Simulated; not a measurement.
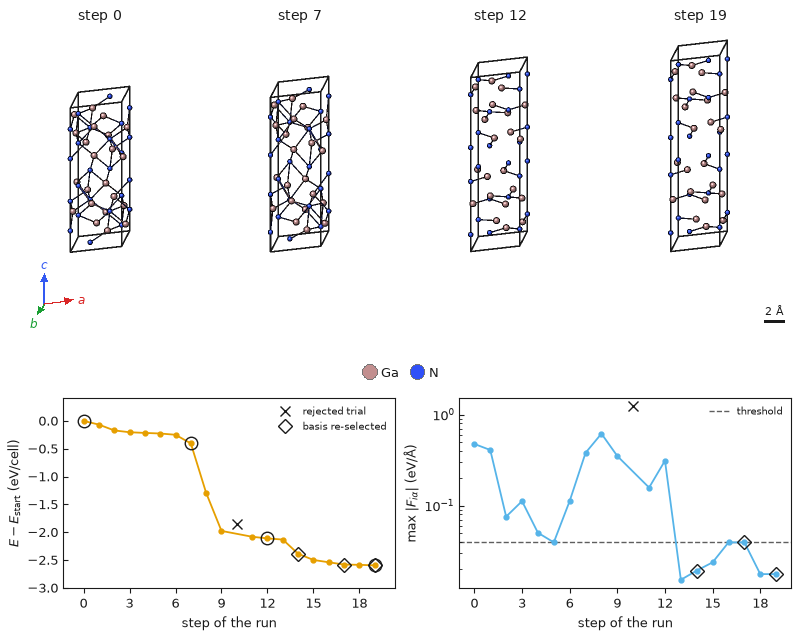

Frames of a relaxation of solid Ga$_{3}$N$_{2}$ (built on the corundum_167 type) (coarse preliminary run), marked on the history of the run. The picture is a ball-and-stick view of the conventional cell (3 times the calculation's cell), seen from a free direction. Lengths and directions refer to the drawn axes.

Case: anti-corundum type (R-3c, No. 167).

Computed with DFT PBE, scalar-relativistic, plane waves, PAW.

Input
```yaml
crystal:
  lattice:
    - [2.7841095968, 1.6074064251, 5.0674975576]
    - [-2.7841095968, 1.6074064251, 5.0674975576]
    - [0.0, -3.2148128504, 5.0674975576]
  atoms:
    - { symbol: Ga, position: [0.05625, 0.44375, 0.75] }
    - { symbol: Ga, position: [0.75, 0.05625, 0.44375] }
    - { symbol: Ga, position: [0.44375, 0.75, 0.05625] }
    - { symbol: Ga, position: [0.94375, 0.55625, 0.25] }
    - { symbol: Ga, position: [0.25, 0.94375, 0.55625] }
    - { symbol: Ga, position: [0.55625, 0.25, 0.94375] }
    - { symbol: "N", position: [0.85218, 0.85218, 0.85218] }
    - { symbol: "N", position: [0.64782, 0.64782, 0.64782] }
    - { symbol: "N", position: [0.14782, 0.14782, 0.14782] }
    - { symbol: "N", position: [0.35218, 0.35218, 0.35218] }
basis:
  ecutwfc: 420
kpoints:
  mp_grid: { grid: [6, 6, 6] }
hamiltonian:
  xc: pbe
scf:
  occupations: { method: gaussian, width: 0.1 }
  lower_state_search: "off"
output:
  forces: true
  stress: true
  eigenvalues: true
relax:
  adjacent_minimum: "off"
  f_tol: 0.04
  max_steps: 70
  cell: { stress_tol: 0.4 }
```

Run as
```bash
dft run input.yaml --threads 1 --pin off --max-ram 2560MiB --backend cpu --events-out ev --progress --plain --runs-dir out
```

Describe the path.

Answer. The largest moves relative to the cell, 1.01 Å, are those of N7, N8, N9 and N10. N7 goes along +c. By element the largest moves are N 1.01 Å, Ga 0.05 Å. The drawn cell changes as follows: a = b 5.568 → 5.323 Å (−4.4 %), c 15.202 → 20.083 Å (+32.1 %); the volume changes by +20.7 %. Some distances before and after: Ga1–N7 2.307 → 3.442 Å, Ga1–N10 2.170 → 1.903 Å. Near contacts open: Ga1–N7 (2.31 → 3.44 Å), Ga1–N8 (2.31 → 3.44 Å), Ga2–N7 (2.31 → 3.44 Å), Ga2–N8 (2.31 → 3.44 Å). Bond angles that change, for instance: Ga1–N10–Ga2 101.2° → 117.8°, N9–Ga3–N10 120.4° → 110.5°. The space group stays R-3c (No. 167). Over 15 accepted moves (19 points after the start) the energy falls by 2.595 eV per cell of the calculation. The largest force component goes from 0.47 to 0.018 eV/Å. Pressure: 0.36 GPa at the start and −0.06 GPa at the end. The line search rejected the trial step at point 10 of the run, counted from 0. The SCF was repeated 3 times at an unchanged geometry on a basis and grid sized afresh for the cell, which shifted the energy by 0.255 eV per cell of the calculation at most. Energy changes below include the shifts from bases selected anew. From step 0 to 7: N atoms move most (0.33 Å), volume +3.2 %, energy −0.405 eV per cell of the calculation. From step 7 to 12: N atoms move most (0.55 Å), volume +6.6 %, energy −1.707 eV per cell of the calculation. From step 12 to 19: Ga atoms move most (0.04 Å), volume +9.8 %, energy −0.484 eV per cell of the calculation.

| step | E − E(0), meV/atom | largest force component, eV/Å | pressure, GPa | volume, Å³/atom | note |
| --- | --- | --- | --- | --- | --- |
| 0 | 0.00 | 0.4748 | 0.36 | 13.607 |  |
| 1 | -6.73 | 0.4076 | -0.31 | 13.665 |  |
| 2 | -17.14 | 0.0756 | 2.63 | 13.320 |  |
| 3 | -20.43 | 0.1117 | -0.32 | 13.744 |  |
| 4 | -21.64 | 0.0502 | -0.05 | 13.763 |  |
| 5 | -22.71 | 0.0394 | 0.02 | 13.842 |  |
| 6 | -24.96 | 0.1121 | -0.02 | 13.903 |  |
| 7 | -40.51 | 0.3794 | -0.54 | 14.043 |  |
| 8 | -129.44 | 0.6164 | -0.76 | 14.195 |  |
| 9 | -197.68 | 0.3497 | 2.44 | 14.271 |  |
| 10 | -186.08 | 1.2279 | -3.68 | 15.021 | rejected |
| 11 | -208.17 | 0.1575 | 1.49 | 14.541 |  |
| 12 | -211.17 | 0.3111 | -1.16 | 14.967 |  |
| 13 | -213.22 | 0.0153 | 0.02 | 14.878 |  |
| 14 | -238.75 | 0.0193 | 1.89 | 14.878 | same geometry, new basis |
| 15 | -249.85 | 0.0238 | 0.98 | 15.369 |  |
| 16 | -254.03 | 0.0393 | 0.30 | 15.981 |  |
| 17 | -258.15 | 0.0394 | 0.61 | 15.981 | same geometry, new basis |
| 18 | -258.61 | 0.0176 | -0.07 | 16.428 |  |
| 19 | -259.55 | 0.0177 | -0.06 | 16.428 | same geometry, new basis |

Cost: the PBE cell relaxation behind this (10 atoms in its input) took 3.1 min on one thread of Intel Xeon 6975P-C (Granite Rapids), with a peak memory of 0.65 GiB. The host was shared, and the program was a development build.
